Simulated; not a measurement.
# Y2CF2 (MXene monolayer): band gap by G0W0 on PBE

Wanted: the gap of Y2CF2 (MXene monolayer) with a many-body correction, and the time that it takes.

Method: PBE, then G0W0 on it, plane waves, PAW.

**1. The starting structure**

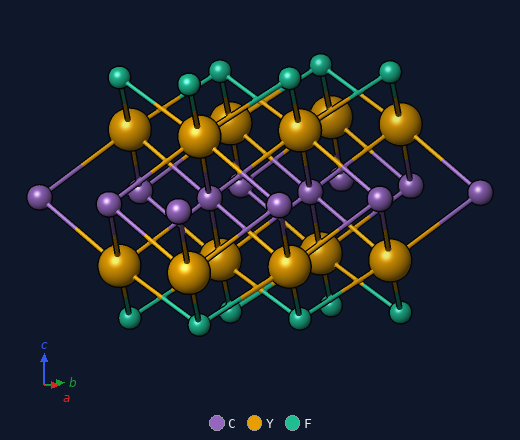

The starting structure, seen from the side, with the c axis up (carbon purple, yttrium orange, fluorine teal). 2×3×1 cells are drawn. Some periodic images of atoms are drawn too.

The cell holds 5 atoms: 1 C, 2 Y and 2 F. Its edges and angles: a = 3.555 Å, b = 3.555 Å, c = 33.400 Å, α = 90.0°, β = 90.0°, γ = 120.0°. Vacuum lies along c.

As a file:

```cif
data_structure
_symmetry_space_group_name_H-M 'P 1'
_symmetry_Int_Tables_number 1
_cell_length_a 3.5546
_cell_length_b 3.5546
_cell_length_c 33.4000
_cell_angle_alpha 90.000
_cell_angle_beta 90.000
_cell_angle_gamma 120.000
_cell_volume 365.47
loop_
_atom_site_label
_atom_site_type_symbol
_atom_site_fract_x
_atom_site_fract_y
_atom_site_fract_z
_atom_site_occupancy
C1 C 0.00000 0.00000 0.50000 1
Y2 Y 0.33333 0.66667 0.54105 1
Y3 Y 0.66667 0.33333 0.45895 1
F4 F 0.66667 0.33333 0.57626 1
F5 F 0.33333 0.66667 0.42374 1
```

The structure was relaxed with PBE-D3(BJ). The runs that relaxed it are not among those shown. The default PAW set here is soft_2. Its files were made with PBE. The Coulomb interaction is cut off across the vacuum.

**2. Bands along the symmetry lines**

Levels along a band path and on the mesh show where this functional puts the band edges.

This step: DFT, PBE, plane waves, PAW.

input.yaml reads:

```yaml
crystal:
  lattice:
    - [3.5545917742, 0.0, 0.0]
    - [-1.7772958871, 3.0783667766, 0.0]
    - [0.0, 0.0, 33.4]
  atoms:
    - { symbol: C, position: [0.0, 0.0, 0.5] }
    - { symbol: "Y", position: [0.3333333333, 0.6666666667, 0.5410538645] }
    - { symbol: "Y", position: [0.6666666667, 0.3333333333, 0.4589461355] }
    - { symbol: F, position: [0.6666666667, 0.3333333333, 0.5762566794] }
    - { symbol: F, position: [0.3333333333, 0.6666666667, 0.4237433206] }
  periodic: [true, true, false]
kpoints:
  mp_grid: { grid: [6, 6, 1] }
  band_path:
    path:
      - [0, 0, 0]
      - [0.5, 0, 0]
      - [0.3333333333333, 0.3333333333333, 0]
      - [0, 0, 0]
    npoints: 10
hamiltonian:
  xc: pbe
scf:
  occupations: { method: fermi_dirac, width: 0.02 }
  n_extra_bands: 5
output:
  eigenvalues: true
  write_density: true
  write_potential: true
  elf: true
  volumetric_format: npy
```

Command:

```sh
$ dft run input.yaml --threads 4 --pin off --max-ram 17510MiB --backend cpu --events-out ev --progress --plain --runs-dir out
```

Numbers of over 12 decimals in the logs are rounded to 6 here.

Log:

```text
scf.n_extra_bands = 5 over 20 filled bands (N_el = 40.0): the run solves 25 bands
Engine: dft, aarch64-unknown-linux-gnu
Pseudopotentials: kind: paw
Pseudopotential: C, paw, valence charge 4, recommended cutoff 420 eV (normal), C.paw
Pseudopotential: Y, paw, valence charge 11, recommended cutoff 420 eV (normal), Y.paw
Pseudopotential: F, paw, valence charge 7, recommended cutoff 420 eV (normal), F.paw
Functional definition: PBE
  parameter kappa = 0.804
  parameter beta = 0.066725
  exchange = pbe_x(kappa = kappa, mu = beta*pi^2/3)
  correlation = pbe_c(beta = beta)
Crystal: 5 atoms, lattice volume = 365.474 Å³
Basis set: ecut = 420 eV, 7053 PW (Γ)
Bands: 25, of which v1, the nominal top of the filled ones, is band 20 counted from 1 (19 counted from 0)
Symmetry: 12 space group operations
Space group: P-3m1 (ITA 164), of the structure as read, at distance tolerance 7.1e-5 Å
k-points: 7 of 36
Non-local potential: C, projectors of the file, l = 0: 2, l = 1: 2, l = 2: 1
Non-local potential: Y, projectors of the file, l = 0: 3, l = 1: 2, l = 2: 2, l = 3: 1
Non-local potential: F, projectors of the file, l = 0: 2, l = 1: 2, l = 2: 1
PAW form: soft (Blöchl's): semilocal exchange-correlation on the pseudo side does not see the compensation charge
PAW one-centre angular grid: C, 110 points (default); XC on 64 Gauss nodes
PAW one-centre angular grid: Y, 590 points (default); XC on 64 Gauss nodes
PAW one-centre angular grid: F, 110 points (default); XC on 64 Gauss nodes
Initial density: superposition of atomic densities (neutral atoms: chi_scale 0, normalization atom), corrected by the library's trained network
Initial wavefunctions: pseudopotential atomic-orbital guess
Functional: x = pbe(κ = 0.804, μ = 0.219515), c = pbe(β = 0.066725)
SCF iter   1: F=—  HF=-9571.437911 eV  |F-HF|=—  |Δ(HF+E_count)|=         —  Δρ=2.20e-3  dr2=1.70e-2  ethr=1.77e-3  ⟨swp⟩=10.6  Hψ=1194  notcnv=0
preconditioner: auto → Resta (q_TF=auto, 1.887 Å⁻¹)  ε∞=1.6  [insulator: Δε(μ)=1.071 eV  Ē_g=14.664 eV  σ=0.020 eV  W_gap=1.00  n_scr=20 (ndim 8)  ℏωp=11.0 eV  f_vac=0.768  D(μ)=0.00/eV (n_scr^D=0)  ε∞_Penn≈1.6  vacuum switching on, ρ_ref=1.6e-2 e/Å³]
SCF iter   2: F=—  HF=-9571.434383 eV  |F-HF|=—  |Δ(HF+E_count)|=   3.53e-3  Δρ=1.11e-3  dr2=5.01e-3  ethr=4.24e-5  ⟨swp⟩=4.7  Hψ=448  notcnv=0  defer=6
SCF iter   3: F=—  HF=-9571.434068 eV  |F-HF|=—  |Δ(HF+E_count)|=   3.15e-4  Δρ=7.07e-4  dr2=2.30e-3  ethr=1.25e-5  ⟨swp⟩=2.1  Hψ=267  notcnv=0  defer=6
SCF iter   4: F=—  HF=-9571.433739 eV  |F-HF|=—  |Δ(HF+E_count)|=   3.29e-4  Δρ=1.26e-4  dr2=4.25e-5  ethr=5.76e-6  ⟨swp⟩=3.0  Hψ=338  notcnv=0  defer=6
SCF iter   5: F=—  HF=-9571.433754 eV  |F-HF|=—  |Δ(HF+E_count)|=   1.50e-5  Δρ=6.78e-5  dr2=1.21e-5  ethr=1.06e-7  ⟨swp⟩=3.0  Hψ=373  notcnv=0  defer=6
SCF iter   6: F=—  HF=-9571.433758 eV  |F-HF|=—  |Δ(HF+E_count)|=   3.81e-6  Δρ=2.36e-5  dr2=1.11e-6  ethr=3.01e-8  ⟨swp⟩=3.3  Hψ=361  notcnv=0  defer=6
SCF iter   7: F=—  HF=-9571.433759 eV  |F-HF|=—  |Δ(HF+E_count)|=   8.91e-7  Δρ=5.21e-6  dr2=1.06e-7  ethr=2.78e-9  ⟨swp⟩=3.0  Hψ=332  notcnv=0  defer=6
SCF iter   8: F=-9571.433758 eV  HF=-9571.433759 eV  |F-HF|=2.78e-8  |Δ(HF+E_count)|=   2.09e-8  Δρ=3.57e-6  dr2=3.99e-8  ethr=2.50e-10  ⟨swp⟩=12.0  Hψ=713  notcnv=0
SCF 1 converged in 8 iterations: F = -9571.433758 eV  dr2 = 3.99e-8
  greatest PAW one-centre occupation: 0.993 electrons in one spin orbital (limit 2), on the Y atom at site 2 (counted from 0), in its partial waves of l = 0
NSCF: frozen V_eff on 31 k-points
WARN: The output density's exchange-correlation potential varies sharply where the density is thin. Do not read a vacuum level from v_tot or v_xc, or from such a field of the output density. On a cell that repeats whose density bears no net charge and no dipole along the vacuum's axis use v_es (v_loc + v_h of the components); under efield.dipole_correction with no amplitude use v_es + v_field, which holds any externa [...]
SCF converged after 8 iterations
Free energy (F): -9571.433758 eV
Harris-Foulkes:  -9571.433759 eV  (|F-HF|=2.78e-8)
Internal energy: -9571.433758 eV  (E = F + TS)
E sigma→0 (E₀):  -9571.433758 eV
Fermi energy:    -3.726340 eV
--- Per-component energies (eV) ---
  E_band       = -781.450790
  E_kinetic    = 1114.407519
  E_local      = -84269.661913  (includes V_loc(G=0)·N_el)
  E_nonlocal   = 272.406863
  E_hartree    = 41506.160055
  E_xc         = -557.741811
  E_vxc        = -666.693067  (∫ρ·V_xc dr)
  E_paw        = -6150.191881  (= ΣΔE_a)
  E_vpaw       = -244.234648  (= ΣTr[D̂ρ^β])
  E_aug_tail   = 0.004140  (compensation charges beyond the density's cutoff)
  E_ewald      = 38513.183269
  E_smearing   = -0.000000  (= −TS)
  E_closure    = -0.000000  (closes the sum)
  Σ components = -9571.433758   (vs F -9571.433758, Δ=0.00e0)
--- Band table (eV; the first three rows and the last of 7) ---
  k-point 0: bands = [... 16 lower, -9.8751, -5.7817, -4.2781, -4.2781, -1.4474 (-1.4474°), -1.2810, -1.1059, -1.1059, ... 1 higher]
  k-point 1: bands = [... 16 lower, -9.7821, -5.4890, -4.9436, -4.3606, -1.8942, -1.1492 (-1.1492°), -0.8637, -0.6837, ... 1 higher]
  k-point 2: bands = [... 16 lower, -9.8802, -5.6836, -5.0485, -4.4365, -2.8111, -0.4433, 0.1360 (0.1360°), 0.2592, ... 1 higher]
  k-point 6: bands = [... 16 lower, -9.8061, -5.5145, -5.5145, -4.9004, -1.2726, -0.2887, -0.2887, 0.3845, ... 1 higher]
  ° read free of the cell's end (the report's vacuum.weakly_bound_levels)
```

Wall time 3.5 s (4 threads of Arm Neoverse V1, shared host); peak memory 0.65 GiB; 13 s of CPU time.

Numbers from this step:

```yaml
filled_bands: 20
gap: 1.111 eV
valence_top_at: Γ
conduction_bottom_at: k = (0.000, -0.500, 0.000)
least_direct_gap: 1.277 eV
cell_height: 33.4 Å
thickness_between_outer_atoms: 5.094 Å
ionisation_potential_top_face: 4.278 eV
electron_affinity_top_face: 3.168 eV
```

Over mesh and path the gap is 1.111 eV, from k = Γ to k = (0.000, -0.500, 0.000). The least direct gap found is 1.277 eV, at k = (0.500, 0.000, 0.000). The program's warnings for this run: xc potential rough in thin density.

Electronic bands along the path, in eV, zero at the top of the highest nominally filled band:

```csv
point,band 17,band 18,band 19,band 20,band 21,band 22,band 23,band 24
Γ,-5.60,-1.50,0.00,0.00,2.83,3.00,3.17,3.17
M,-5.53,-1.59,-0.63,-0.17,1.11,4.33,4.89,5.08
K,-5.53,-1.24,-1.24,-0.62,3.01,3.99,3.99,4.66
Γ,-5.60,-1.50,0.00,0.00,2.83,3.00,3.17,3.17
```

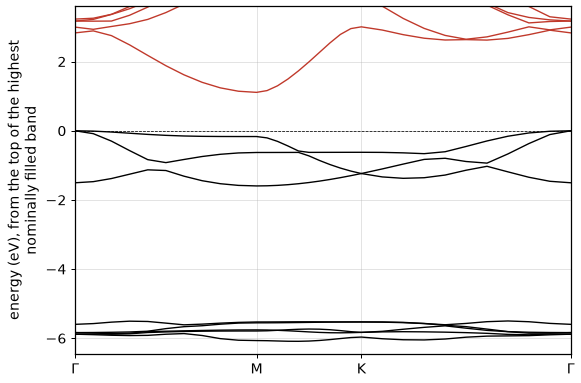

Electronic bands along the path; lines of filled and empty bands in two colours.

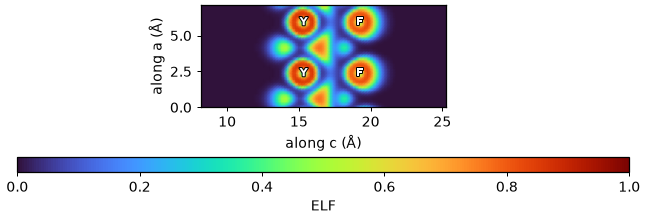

ELF in the ca plane at fractional y = 0.333, with atoms of Y and F within 0.2 Å of it. It is the smooth field of the valence electrons, not physical close to the nuclei. The far vacuum is left out of the map.

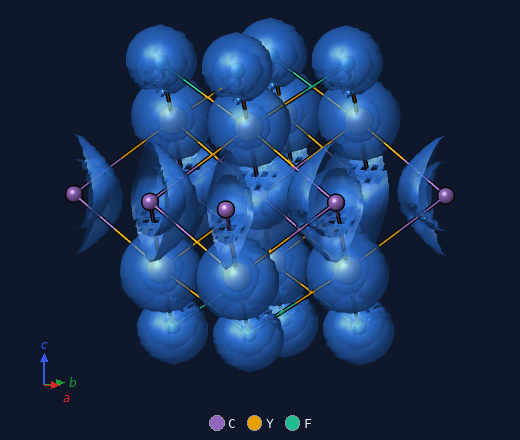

Surface of ELF = 0.79. 2×2×1 cells are drawn.

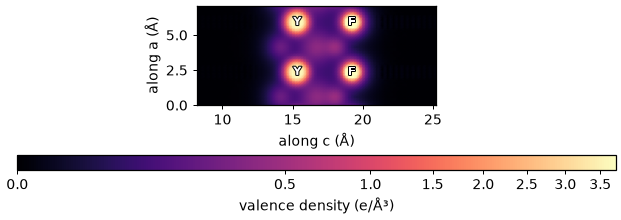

Valence density in the ca plane at fractional y = 0.333, with atoms of Y and F within 0.2 Å of it. It is the smooth field of the valence electrons, not physical close to the nuclei. The colour scale is stretched toward low values. The far vacuum is left out of the map.

**3. One-shot GW**

G0W0 replaces the xc potential by a self-energy built once from the orbitals of the start. Levels are corrected in the window of bands that the input names, at points of the mesh.

This step: G0W0 on PBE, plane waves, PAW.

input.yaml, the sections that differ from step 2:

```yaml
kpoints:
  mp_grid: { grid: [6, 6, 1] }
scf:
  occupations: { method: fixed }
  convergence: { dr2_threshold: 1.0e-10 }
gw:
  n_empty_bands: 338
  ecut_chi: 55.0
  qp_bands: [v2, c2]
  qp_kpoints: band_edges
  screening: { model: contour_deformation }
# crystal, hamiltonian: as in step 2
# output: removed
```

Log:

```text
[...]
Crystal: 5 atoms, lattice volume = 365.474 Å³
Basis set: ecut = 420 eV, 7053 PW (Γ)
Bands: 25, of which v1, the nominal top of the filled ones, is band 20 counted from 1 (19 counted from 0)
Symmetry: 12 space group operations
[...]
k-points: 7 of 36
[...]
SCF iter   1: F=—  HF=-9571.436690 eV  |F-HF|=—  |Δ(HF+E_count)|=         —  Δρ=2.21e-3  dr2=1.72e-2  ethr=1.77e-3  ⟨swp⟩=7.0  Hψ=919  notcnv=0  defer=20
[...]
SCF iter  11: F=-9571.433759 eV  HF=-9571.433759 eV  |F-HF|=5.28e-11  |Δ(HF+E_count)|=  9.09e-12  Δρ=3.53e-8  dr2=3.99e-12  ethr=1.00e-12  ⟨swp⟩=3.0  Hψ=363  notcnv=0
SCF 1 converged in 11 iterations: F = -9571.433759 eV  dr2 = 3.99e-12
[...]
NSCF: frozen V_eff on 7 k-points
G₀W₀ screening: q 1/7
[... further progress lines ...]
SCF converged after 11 iterations
Free energy (F): -9571.433759 eV
[...]
Internal energy: -9571.433759 eV  (E = F + TS)
E sigma→0 (E₀):  -9571.433759 eV
Fermi energy:    -4.278027 eV
[...]
--- Band table (eV; the first three rows and the last of 7) ---
  k-point 0: bands = [... 16 lower, -9.8752, -5.7817, -4.2780, -4.2780, -1.4474 (-1.4474°), -1.2810, -1.1059, -1.1059, ... 1 higher]
  k-point 1: bands = [... 16 lower, -9.7821, -5.4890, -4.9435, -4.3606, -1.8942, -1.1492 (-1.1492°), -0.8637, -0.6837, ... 1 higher]
  k-point 2: bands = [... 16 lower, -9.8802, -5.6836, -5.0485, -4.4365, -2.8111, -0.4433, 0.1360 (0.1360°), 0.2593, ... 1 higher]
  k-point 6: bands = [... 16 lower, -9.8061, -5.5144, -5.5144, -4.9003, -1.2726, -0.2886, -0.2886, 0.3845, ... 1 higher]
  ° read free of the cell's end (the report's vacuum.weakly_bound_levels)
--- G₀W₀: contour deformation, 7 samples at zero and on the imaginary axis and 2 off it, 36 q-points, 338 empty bands' worth ---
  eigenvalues of the whole cell's RPA ε∞ on this k-mesh (on a slab, of 1 + 4πα/V) = 1.1514, 2.9382, 2.9382; static W/v taken at q = 0 is 0.533441
  gw.qp_kpoints: band_edges: 7 of 7 stored k-points solved, in 1 pass; an edge of the gap read off the rows below is read off those points alone
    ik  band        ε_KS         Σx   Σc(E_QP)       V_xc       Z   E_QP_lin       E_QP  E_QP is
     0    19     -4.2780   -17.1634     1.8605   -15.1534  0.6910    -4.4289    -4.4275  root
     0    20     -4.2780   -17.1634     1.8605   -15.1534  0.6910    -4.4289    -4.4275  root
     0    21     -1.4474    -3.7707    -2.7427    -6.9892  0.7858    -0.9559    -0.9716  root
     0    22     -1.2810    -3.9762    -2.7091    -7.1976  0.7818    -0.7493    -0.7687  root
     1    19     -4.9435   -16.4867     1.9960   -14.2589  0.6784    -5.1793    -5.1753  root
     1    20     -4.3606   -16.9000     1.8430   -14.9028  0.6896    -4.5163    -4.5148  root
     1    21     -1.8942    -8.4489    -4.2682   -13.5194  0.7108    -1.0215    -1.0920  root
     1    22     -1.1492    -5.1762    -3.3397    -9.1057  0.7553    -0.5327    -0.5594  root
     2    19     -5.0485   -17.1598     2.3197   -14.5150  0.6811    -5.3816    -5.3736  root
     2    20     -4.4365   -16.9026     1.8939   -14.8454  0.6877    -4.6014    -4.5997  root
     2    21     -2.8111    -8.7204    -3.8722   -13.3436  0.7195    -2.0073    -2.0600  root
     2    22     -0.4433    -6.7678    -4.0064   -11.5045  0.7205     0.3383     0.2870  root
     3    19     -4.9059   -17.0783     2.2422   -14.5419  0.6832    -5.2063    -5.1999  root
     3    20     -4.4448   -17.0610     1.9347   -14.9591  0.6874    -4.6137    -4.6119  root
     3    21     -3.1674    -8.8427    -3.6953   -13.2645  0.7218    -2.3945    -2.4409  root
     3    22      0.0519    -7.7506    -4.7598   -13.3945  0.7043     1.0223     0.9360  root
     4    19     -5.1668   -17.1489     2.3102   -14.4902  0.6804    -5.5250    -5.5153  root
     4    20     -4.7318   -16.3410     1.8148   -14.3405  0.6832    -4.9199    -4.9175  root
     4    21     -1.6423    -8.3115    -4.3721   -13.4829  0.7032    -0.7702    -0.8430  root
     4    22     -1.6317    -9.5878    -4.1389   -14.5454  0.6969    -0.7337    -0.8129  root
     5    19     -4.9963   -16.3969     1.9734   -14.1804  0.6783    -5.2438    -5.2393  root
     5    20     -4.9156   -16.9256     2.2028   -14.4407  0.6820    -5.2035    -5.1976  root
     5    21     -2.2110    -9.2024    -3.9552   -13.9459  0.7082    -1.3546    -1.4226  root
     5    22     -0.4712    -8.7805    -4.6566   -14.2926  0.6744     0.4225     0.3842  root
     6    19     -5.5144   -16.9221     2.4311   -14.1913  0.6583    -5.8220    -5.8141  root
     6    20     -4.9003   -16.7489     2.1974   -14.2571  0.6834    -5.2010    -5.1946  root
     6    21     -1.2726    -8.5919    -4.5329   -13.9268  0.6924    -0.3938    -0.4707  root
     6    22     -0.2886    -8.7291    -4.7634   -14.4152  0.6597     0.6355     0.6340  root
```

Run time: 1.9 min. Hardware: 4 threads; peak memory 2.3 GiB.

This step gave:

```yaml
bands_summed: 358
plane_waves_in_the_screening_matrix: 341
q_points_in_the_mesh: 36
g0w0_gap_over_the_corrected_points: 1.987 eV
k_of_the_valence_top: 0, 0, 0
k_of_the_conduction_bottom: 0, -0.5, 0
starting_gap_on_the_mesh: 1.111 eV
z_at_the_valence_top: 0.6910
z_at_the_conduction_bottom: 0.7218
least_direct_g0w0_gap_over_the_corrected_points: 2.171 eV
```

Over all 7 irreducible mesh points the G0W0 gap is 1.987 eV, from k = Γ to k = (0.000, -0.500, 0.000). The PBE gap of this run on the mesh is 1.111 eV. The two states that bound the G0W0 gap lie that far apart at the start, so the correction of the gap is 1.987 − 1.111 = +0.876 eV.

Labels follow the order of the start: v1 is the top filled band, c1 the lowest empty one; levels that stay degenerate share a row, the window can cut a multiplet, doubted levels are not marked in this list, bands outside the window were not corrected, and the list may be a part of the corrected levels. Levels before and after the correction, in eV, zero at the valence-band top of each column:

|  | conduction bottom | valence top |
| --- | --- | --- |
| Kohn-Sham | 1.11 | 0.00 |
| G0W0 | 1.99 | 0.00 |

```csv
,level,occupation,energy (eV)
Kohn-Sham,Γ v2-v1,2,0.000
Kohn-Sham,Γ c1,0,2.831
Kohn-Sham,Γ c2,0,2.997
Kohn-Sham,(0 -0.5 0) v2,2,-0.628
Kohn-Sham,(0 -0.5 0) v1,2,-0.167
Kohn-Sham,(0 -0.5 0) c1,0,1.111
Kohn-Sham,(0 -0.5 0) c2,0,4.330
G0W0,Γ v2-v1,2,0.000
G0W0,Γ c1,0,3.456
G0W0,Γ c2,0,3.659
G0W0,(0 -0.5 0) v2,2,-0.772
G0W0,(0 -0.5 0) v1,2,-0.184
G0W0,(0 -0.5 0) c1,0,1.987
G0W0,(0 -0.5 0) c2,0,5.363
```

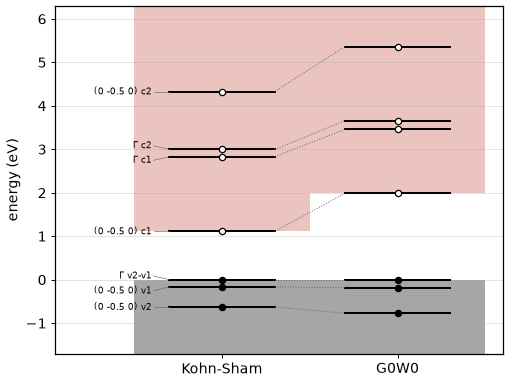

Levels before and after the correction. Shaded: valence and conduction bands. Filled marks are occupied levels, open marks empty ones.

The parts of the quasiparticle energy for the two states that bound the G0W0 gap, in eV on the run's own scale (QP = start + Σx + Σc − Vxc, with Σc at the quasiparticle energy):

| edge | k | band | start | Σx | Σc | Vxc | Z | QP |
| --- | --- | --- | --- | --- | --- | --- | --- | --- |
| valence top | Γ | 19 | −4.278 | −17.163 | 1.861 | −15.153 | 0.691 | −4.428 |
| conduction bottom | (0.000, -0.500, 0.000) | 21 | −3.167 | −8.843 | −3.695 | −13.264 | 0.722 | −2.441 |

(Continued in part 2 of 2.)

[Paths, hosts, dates, memory and timing lines, banners, echoed tables and standing remarks are left out of the program output.]

[Logs are printed without paths, hosts, clocks, repeated set-up lines and the standing remarks that a program may print on its own settings, such as how far it seeks lower states.]

[Runs of the session that timed out or met a known fault of the program may be left out.]

[Cells called generated may have been cut or substituted from an entry of the Crystallography Open Database or the Materials Project.]

[Hosts, paths, dates, database ids (printed as entryN), source tags and the programs' standing remarks are cut or masked in the printed files.]
